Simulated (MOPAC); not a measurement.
Run report: C₄H₅O, property calculation

The run: property calculation of C₄H₅O, multiplicity 2. Method and program: PM6-DH2, unrestricted, dispersion DH2, COSMO solvent thf (MOPAC 23.2.5).

The geometry comes from this level: GFN2-xTB.

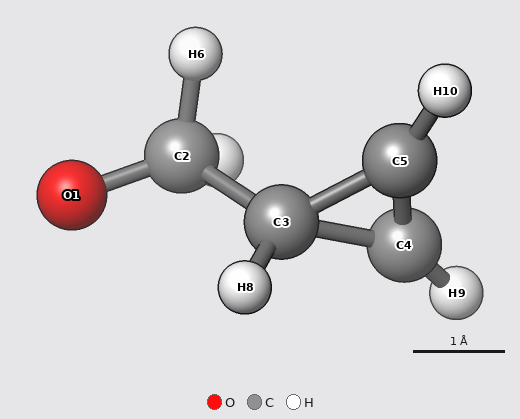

**Figure 1.** The structure (ball-and-stick view, seen at a tilt; atoms are numbered from 1 in the order of the input).

**Input file (calc.mop)**
```
PM6-DH2 EPS=7.43 PL 1SCF SCFCRT=1D-12 SUPER ESP UHF MULLIK AUX(PRECISION=9) THREADS=1
C4H5O, PM6-DH2

O
C 1 r2
C 2 r3 1 a3
C 3 r4 2 a4 1 d4
C 4 r5 3 a5 2 d5
H 2 r6 1 a6 3 d6
H 2 r7 6 a7 1 d7
H 3 r8 4 a8 5 d8
H 4 r9 5 a9 3 d9
H 5 r10 4 a10 9 d10

r2 1.297508
r3 1.554777
a3 115.819130
r4 1.501662
a4 120.608540
d4 142.623550
r5 1.304629
a5 64.311680
d5 107.055140
r6 1.162601
a6 114.674380
d6 -121.480580
r7 1.162462
a7 101.686690
d7 124.552210
r8 1.091867
a8 118.809920
d8 -105.290150
r9 1.066737
a9 148.474370
d9 175.350930
r10 1.066788
a10 148.445050
d10 1.090580
```

Machine: 1 thread of AMD EPYC (Zen 3), 64 GiB of memory available, shared host.

Run as:
```bash
mopac calc.mop
```

**The program's output**
```
MOPAC v23.2.5
PM6-DH2 CALCULATION RESULTS

 *  PM6-DH2    - CORRECT DISPERSION AND HYDROGEN BOND TERMS USING PM6-DH2
 *  ESP        - ELECTROSTATIC POTENTIAL CALCULATION
 *  UHF        - UNRESTRICTED HARTREE-FOCK CALCULATION
 *  EPS=7.43   - USE COSMO IMPLICIT SOLVATION MODEL
 *  1SCF       - DO 1 SCF AND THEN STOP
 *  THREADS=1  - MULTI-THREADING NOT USED
 *  SCFCRT     - DEFAULT SCF CRITERION REPLACED BY   0.100E-11
 *  AUX        - OUTPUT AUXILIARY INFORMATION
 *  SUPER      - PRINT SUPERDELOCALIZABILITIES
 *  MULLIK     - THE MULLIKEN ANALYSIS TO BE PERFORMED
 *  PL         - MONITOR CONVERGENCE IN DENSITY MATRIX
PM6-DH2 EPS=7.43 PL 1SCF SCFCRT=1D-12 SUPER ESP UHF MULLIK AUX(PRECISION=9) THREADS=1 SYMMETRY
 C4H5O, PM6-DH2

  ATOM    CHEMICAL      BOND LENGTH      BOND ANGLE     TWIST ANGLE
 NUMBER    SYMBOL       (ANGSTROMS)      (DEGREES)       (DEGREES)
   (I)                     NA:I           NB:NA:I       NC:NB:NA:I       NA    NB    NC
     1       O          0.00000000       0.0000000       0.0000000        0     0     0
     2       C          1.29750800  *    0.0000000       0.0000000        1     0     0
     3       C          1.55477700  *  115.8191300  *    0.0000000        2     1     0
     4       C          1.50166200  *  120.6085400  *  142.6235500  *     3     2     1
     5       C          1.30462900  *   64.3116800  *  107.0551400  *     4     3     2
     6       H          1.16260100  *  114.6743800  * -121.4805800  *     2     1     3
     7       H          1.16246200  *  101.6866900  *  124.5522100  *     2     6     1
     8       H          1.09186700  *  118.8099200  * -105.2901500  *     3     4     5
     9       H          1.06673700  *  148.4743700  *  175.3509300  *     4     5     3
    10       H          1.06678800  *  148.4450500  *    1.0905800  *     5     4     9

          CARTESIAN COORDINATES

    NO.       ATOM           X           Y           Z

     1         O          0.0000      0.0000      0.0000
     2         C          1.2975      0.0000      0.0000
     3         C          1.9747      1.3996      0.0000
     4         C          3.2322      1.6405      0.7846
     5         C          3.3765      1.5805     -0.5107
     6         H          1.7828     -0.5517     -0.9010
     7         H          1.7859     -0.5471      0.9019
     8         H          1.2629      2.2191     -0.1180
     9         H          3.6846      1.7244      1.7470
    10         H          4.0311      1.5703     -1.3529

           Empirical Formula: C4 H5 O  =    10 atoms

      MOLECULAR POINT GROUP   :   C1

           Keyword ESP used with a UHF calculation.
           By default, UHF is used for odd-electron systems.
           ESP does not work with UHF.
           To correct this fault, add RHF to the keyword line, and re-run.

          ESP used with a UHF system.  Add keyword RHF and re-run

 *                                                                            *
 *     Error and normal termination messages reported in this calculation     *
 *                                                                            *
 * ESP used with a UHF system.  Add keyword RHF and re-run                    *
 * JOB ENDED NORMALLY                                                         *
 *                                                                            *

 TOTAL JOB TIME:             0.00 SECONDS

 == MOPAC DONE ==
```

**Outcome**

| quantity | value |
| --- | --- |
| outcome | refused by the program |

**What went wrong**

The program refused the input: “ESP used with a UHF system.  Add keyword RHF and re-run”
